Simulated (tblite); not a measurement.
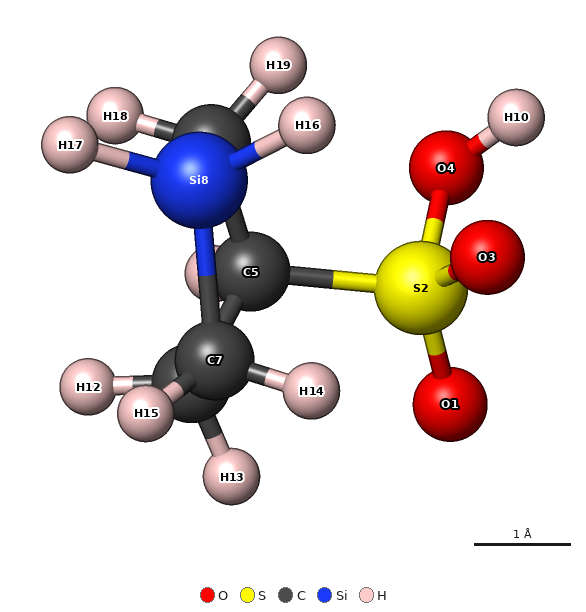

The starting structure (ball-and-stick view, seen at a tilt; atoms are numbered from 1 in the order of the input). Bond lengths as drawn: C–C 1.54 to 1.55 Å, C–H 1.09 to 1.10 Å, C–S 1.80 Å, C–Si 1.90 to 1.92 Å, H–O 0.98 Å, H–Si 1.48 to 1.49 Å and O–S 1.44 to 1.62 Å.

## Geometry relaxation, with input and output: C$_{4}$H$_{10}$O$_{3}$SSi

C$_{4}$H$_{10}$O$_{3}$SSi, computed with GFN2-xTB geometry optimisation, gas phase (tblite 0.8.0).

It belongs to a series of runs on one base structure; here: H on C replaced by SO3H.

## Input
```
{"job": {"kind": "relax", "xc": "GFN2-xTB", "basis": "xTB"}, "charge": 0, "multiplicity": 1}
O      2.637200    -1.165500     0.876700
S      1.861300     0.007900     0.488600
O      1.421300     0.973100     1.467600
O      2.750000     0.842800    -0.574200
C      0.520400    -0.482100    -0.601300
C     -0.468900    -1.442900     0.087300
C     -1.417400    -0.630800     0.987900
Si    -1.738700     0.994600     0.053800
C     -0.272000     0.721200    -1.161100
H      2.945600     1.710900    -0.167100
H      1.019100    -1.007800    -1.433300
H     -1.055700    -1.965300    -0.677000
H      0.046000    -2.211500     0.683500
H     -0.936700    -0.408800     1.947700
H     -2.347000    -1.175200     1.186800
H     -1.561800     2.192800     0.908800
H     -3.028800     0.953800    -0.687700
H     -0.703300     0.464400    -2.139100
H      0.319700     1.637700    -1.255600
```

The first line tells a small driver script what to run in tblite; the rest is the geometry in Å.

Command:
```bash
OMP_NUM_THREADS=1 python <driver script> task.json out
```

## Log
```
step      E/eV     max force
  0    -839.33638    1.771
  1    -839.41848    1.313
  2    -839.46117    0.781
  3    -839.49277    0.356
  4    -839.50182    0.292
  5    -839.52273    0.424
  6    -839.53607    0.379
  7    -839.54845    0.289
  8    -839.55566    0.215
  9    -839.56181    0.244
 10    -839.56686    0.191
 11    -839.57127    0.152
 12    -839.57565    0.185
 13    -839.58100    0.229
 14    -839.58758    0.225
 15    -839.59417    0.210
 16    -839.59891    0.120
 17    -839.60247    0.172
 18    -839.60627    0.196
 19    -839.61067    0.173
 20    -839.61490    0.147
 21    -839.61798    0.108
 22    -839.62012    0.108
 23    -839.62230    0.122
 24    -839.62520    0.150
 25    -839.62843    0.161
 26    -839.63169    0.141
 27    -839.63523    0.123
 28    -839.63936    0.178
 29    -839.64370    0.202
 30    -839.64763    0.158
 31    -839.65104    0.138
 32    -839.65451    0.174
 33    -839.65882    0.198
 34    -839.66359    0.175
 35    -839.66689    0.180
 36    -839.66907    0.171
 37    -839.67140    0.143
 38    -839.67520    0.115
 39    -839.67777    0.156
 40    -839.68011    0.106
 41    -839.68121    0.066
 42    -839.68214    0.075
 43    -839.68293    0.067
 44    -839.68347    0.049
 45    -839.68371    0.032
 46    -839.68386    0.030
 47    -839.68404    0.039
 48    -839.68421    0.039
 49    -839.68431    0.021
 50    -839.68436    0.015
 51    -839.68441    0.016
 52    -839.68447    0.024
 53    -839.68454    0.023
 54    -839.68460    0.019
 55    -839.68466    0.021
 56    -839.68472    0.022
 57    -839.68481    0.030
 58    -839.68492    0.031
 59    -839.68502    0.022
 60    -839.68510    0.018
 61    -839.68517    0.025
 62    -839.68524    0.027
 63    -839.68531    0.020
 64    -839.68537    0.015
 65    -839.68542    0.016
 66    -839.68547    0.020
 67    -839.68551    0.015
 68    -839.68554    0.014
 69    -839.68558    0.019
 70    -839.68564    0.028
 71    -839.68572    0.035
 72    -839.68579    0.027
 73    -839.68585    0.015
 74    -839.68589    0.018
 75    -839.68594    0.019
 76    -839.68597    0.018
 77    -839.68600    0.010
```

## Trajectory as extended XYZ (Å, eV, eV/Å), 6 of the 78 frames kept, from step=0 to step=77
```
19
Properties=species:S:1:pos:R:3:forces:R:3 step=0 energy=-839.33638
O     2.6372   -1.1655    0.8767   -1.0500   1.4190  -0.1420
S     1.8613    0.0079    0.4886    0.1830  -0.8690   0.2710
O     1.4213    0.9731    1.4676    0.2920  -0.5430  -0.1420
O     2.7500    0.8428   -0.5742    0.2620   0.8870   0.3790
C     0.5204   -0.4821   -0.6013   -0.9570  -0.3500  -1.0790
C    -0.4689   -1.4429    0.0873    0.1190   0.1850   0.4430
C    -1.4174   -0.6308    0.9879   -0.0580   0.0410   0.0150
Si   -1.7387    0.9946    0.0538    0.2480   0.1790   0.1610
C    -0.2720    0.7212   -1.1611   -0.1970  -0.0350   0.5280
H     2.9456    1.7109   -0.1671   -0.1100  -0.6990  -0.4160
H     1.0191   -1.0078   -1.4333    0.1330   0.1780   0.4580
H    -1.0557   -1.9653   -0.6770    0.1100   0.1450   0.0070
H     0.0460   -2.2115    0.6835    0.0990   0.2810  -0.2470
H    -0.9367   -0.4088    1.9477   -0.0910  -0.1530  -0.2330
H    -2.3470   -1.1752    1.1868    0.3300  -0.0610   0.0640
H    -1.5618    2.1928    0.9088   -0.1550  -0.2860  -0.2950
H    -3.0288    0.9538   -0.6877    0.2780   0.1030   0.1830
H    -0.7033    0.4644   -2.1391    0.4670   0.0730   0.1650
H     0.3197    1.6377   -1.2556    0.0970  -0.4950  -0.1190
19
Properties=species:S:1:pos:R:3:forces:R:3 step=15 energy=-839.59417
O     2.4494   -1.1078    0.9333    0.0170   0.0390   0.0920
S     1.7132    0.0261    0.4711    0.1210  -0.0450  -0.0210
O     1.2499    0.9683    1.4458   -0.1000   0.0790   0.0000
O     2.6573    0.8634   -0.5609    0.0690   0.0070  -0.0160
C     0.4537   -0.5122   -0.6850   -0.1060  -0.0270  -0.1450
C    -0.4592   -1.4564    0.0816    0.0130   0.0010  -0.0490
C    -1.3626   -0.6343    1.0054    0.0230  -0.1460   0.0460
Si   -1.6692    1.0017    0.0862    0.1850   0.0320   0.0930
C    -0.2688    0.7250   -1.1819   -0.0100  -0.0750   0.0020
H     2.9673    1.6843   -0.1756    0.0000  -0.0090   0.0600
H     1.0415   -1.0316   -1.4431   -0.0330   0.0610   0.0090
H    -1.0699   -2.0227   -0.6255   -0.0450   0.0480  -0.0740
H     0.1492   -2.1796    0.6340   -0.0140   0.1180   0.0070
H    -0.8613   -0.4541    1.9546    0.0700   0.0800  -0.0580
H    -2.2618   -1.1997    1.2352   -0.0950  -0.0070   0.0150
H    -1.5623    2.2134    0.8876    0.0700   0.0110   0.0340
H    -2.9504    1.0101   -0.6253   -0.1120  -0.0380  -0.0540
H    -0.6580    0.5606   -2.1868   -0.0120  -0.0670  -0.0090
H     0.4321    1.5550   -1.2581   -0.0430  -0.0620   0.0680
19
Properties=species:S:1:pos:R:3:forces:R:3 step=31 energy=-839.65104
O     2.2853   -0.9685    1.1463    0.0250  -0.0230   0.0380
S     1.6141    0.0906    0.4625    0.0560   0.0070   0.0980
O     1.0299    1.1291    1.2636   -0.0270   0.0410   0.0530
O     2.6951    0.8513   -0.4955   -0.0340  -0.0460   0.0020
C     0.4398   -0.5394   -0.7450    0.0350   0.0210   0.0070
C    -0.4691   -1.4878    0.0236    0.0330   0.0540  -0.0240
C    -1.3010   -0.6680    1.0145    0.0010   0.0160  -0.0650
Si   -1.5907    0.9995    0.1378    0.0950   0.0390   0.0010
C    -0.2842    0.6984   -1.2263   -0.0370  -0.0810  -0.0030
H     3.0127    1.6417   -0.0518    0.0010  -0.0420  -0.0580
H     1.0359   -1.0472   -1.5025    0.0510   0.0470   0.0470
H    -1.1190   -2.0055   -0.6890   -0.0170   0.0450   0.0500
H     0.1351   -2.2369    0.5434    0.0050   0.0430  -0.0700
H    -0.7253   -0.4842    1.9217   -0.0360  -0.1040  -0.0730
H    -2.2001   -1.2153    1.2947    0.0270   0.0500   0.0090
H    -1.3673    2.1962    0.9359   -0.0610  -0.0150  -0.0200
H    -2.9201    1.0176   -0.5067    0.0570   0.0140   0.0380
H    -0.7155    0.5253   -2.2111   -0.0540   0.0010  -0.0150
H     0.4346    1.5124   -1.3236   -0.1200  -0.0660  -0.0140
19
Properties=species:S:1:pos:R:3:forces:R:3 step=46 energy=-839.68386
O     2.1823   -0.8971    1.2892   -0.0120   0.0250  -0.0010
S     1.5687    0.1327    0.5118    0.0140   0.0070   0.0090
O     0.9771    1.2338    1.2215    0.0080   0.0020   0.0190
O     2.7007    0.7942   -0.4561    0.0120  -0.0150   0.0050
C     0.4594   -0.5259   -0.7414    0.0010  -0.0020  -0.0090
C    -0.4662   -1.4901   -0.0257    0.0050  -0.0060   0.0070
C    -1.2616   -0.6854    1.0041   -0.0090   0.0060  -0.0070
Si   -1.5325    1.0127    0.1782    0.0070   0.0100   0.0030
C    -0.3079    0.6697   -1.2494   -0.0050   0.0030  -0.0030
H     3.0611    1.5936   -0.0666    0.0040  -0.0130  -0.0060
H     1.1201   -1.0010   -1.4644   -0.0050  -0.0030  -0.0200
H    -1.1427   -1.9439   -0.7549    0.0010   0.0010  -0.0090
H     0.1161   -2.2836    0.4459    0.0090  -0.0060   0.0190
H    -0.6652   -0.5678    1.9067   -0.0190  -0.0020  -0.0130
H    -2.1756   -1.2079    1.2794    0.0100  -0.0110   0.0090
H    -1.3280    2.2161    0.9647   -0.0140  -0.0010   0.0010
H    -2.8849    1.0447   -0.4161    0.0110  -0.0090  -0.0010
H    -0.8041    0.4218   -2.1874   -0.0270   0.0130  -0.0040
H     0.3735    1.4926   -1.4472    0.0080   0.0010   0.0010
19
Properties=species:S:1:pos:R:3:forces:R:3 step=62 energy=-839.68524
O     2.1559   -0.8863    1.3105    0.0070  -0.0120   0.0090
S     1.5665    0.1395    0.5106   -0.0260   0.0060   0.0030
O     0.9806    1.2568    1.1999    0.0070   0.0060   0.0050
O     2.7207    0.7682   -0.4516    0.0000   0.0010  -0.0090
C     0.4583   -0.5197   -0.7458   -0.0010  -0.0090   0.0050
C    -0.4598   -1.4891   -0.0269   -0.0050  -0.0020  -0.0040
C    -1.2611   -0.6885    1.0016    0.0040   0.0020   0.0000
Si   -1.5336    1.0130    0.1842   -0.0190   0.0000  -0.0140
C    -0.3137    0.6759   -1.2477    0.0040  -0.0070  -0.0080
H     3.0896    1.5678   -0.0713    0.0090  -0.0040  -0.0010
H     1.1167   -0.9922   -1.4729    0.0010   0.0050  -0.0100
H    -1.1342   -1.9503   -0.7536    0.0130  -0.0030  -0.0070
H     0.1302   -2.2754    0.4486   -0.0070   0.0030  -0.0010
H    -0.6677   -0.5731    1.9055    0.0020   0.0070   0.0140
H    -2.1734   -1.2155    1.2741    0.0040  -0.0030   0.0050
H    -1.3471    2.2136    0.9777    0.0020   0.0070   0.0070
H    -2.8829    1.0362   -0.4186    0.0020  -0.0010   0.0080
H    -0.8223    0.4309   -2.1803    0.0070  -0.0030  -0.0070
H     0.3675    1.4975   -1.4515   -0.0020   0.0070   0.0070
19
Properties=species:S:1:pos:R:3:forces:R:3 step=77 energy=-839.68600
O     2.1394   -0.8780    1.3238   -0.0020   0.0050   0.0010
S     1.5631    0.1475    0.5129    0.0060  -0.0050  -0.0040
O     0.9924    1.2788    1.1913    0.0010  -0.0050  -0.0040
O     2.7258    0.7476   -0.4586   -0.0050   0.0070  -0.0020
C     0.4561   -0.5118   -0.7449   -0.0010   0.0030   0.0010
C    -0.4564   -1.4870   -0.0277    0.0020  -0.0020  -0.0030
C    -1.2628   -0.6899    0.9994    0.0050  -0.0020   0.0000
Si   -1.5521    1.0071    0.1787    0.0030   0.0000   0.0020
C    -0.3208    0.6812   -1.2467   -0.0040   0.0010   0.0000
H     3.1336    1.5268   -0.0759    0.0070  -0.0030   0.0060
H     1.1171   -0.9778   -1.4742   -0.0030   0.0010   0.0050
H    -1.1243   -1.9555   -0.7554   -0.0040   0.0010  -0.0040
H     0.1385   -2.2674    0.4508   -0.0010  -0.0040  -0.0020
H    -0.6659   -0.5636    1.9002   -0.0050  -0.0020   0.0050
H    -2.1678   -1.2261    1.2783    0.0050   0.0040   0.0060
H    -1.3616    2.2020    0.9813   -0.0040   0.0050  -0.0040
H    -2.9036    1.0274   -0.4161    0.0040  -0.0030  -0.0060
H    -0.8170    0.4383   -2.1864   -0.0040  -0.0010  -0.0010
H     0.3564    1.5095   -1.4382   -0.0010  -0.0010   0.0040
```

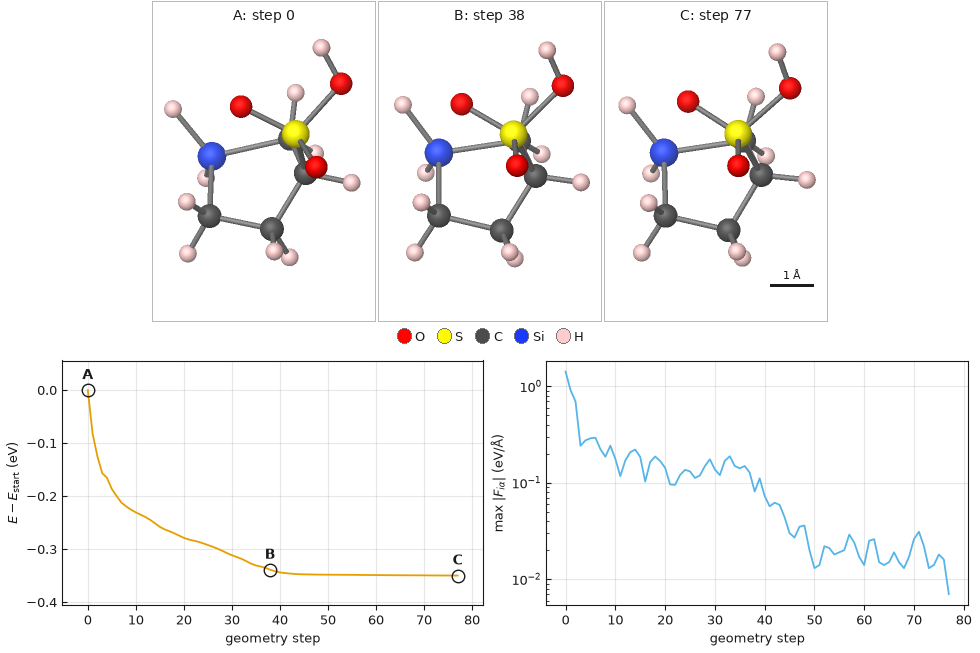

Frames of the relaxation (ball-and-stick view, seen at a tilt) above the curves, on which the letters mark them (steps are counted from 0).

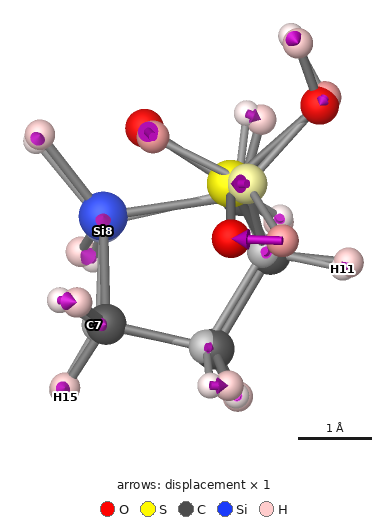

Start (faint) and end (solid) with the displacements as pink arrows, at true length (ball-and-stick view, seen at a tilt). The two geometries are laid on each other by the best rigid fit. After 77 geometry steps the energy has fallen by 0.350 eV. The largest force component goes from 1.4 to 0.007 eV/Å. O1 moves most after the best rigid fit: 0.72 Å. By element the largest moves are O 0.72 Å, S 0.33 Å, H 0.32 Å, Si 0.23 Å, C 0.17 Å. Among the contacts that change: C5–C9 1.546 → 1.510 Å, Si8–H16 1.483 → 1.452 Å, O1–S2 1.459 → 1.429 Å, C5–C6 1.541 → 1.516 Å. Among the angles that change: S2–C5–C9 113.0° → 105.0°, S2–C5–C6 112.2° → 106.0°, C9–C5–H11 109.2° → 115.3°. (Atoms are counted from 1 in the order of the input.)

## Key numbers

- outcome: converged
- total energy: −839.6860 eV
- hardware: 1 CPU thread, shared host
- wall time: 0.59 s
- peak memory: 0.18 GiB

Hardware: one thread of Arm Neoverse V2. The machine was shared with other jobs.
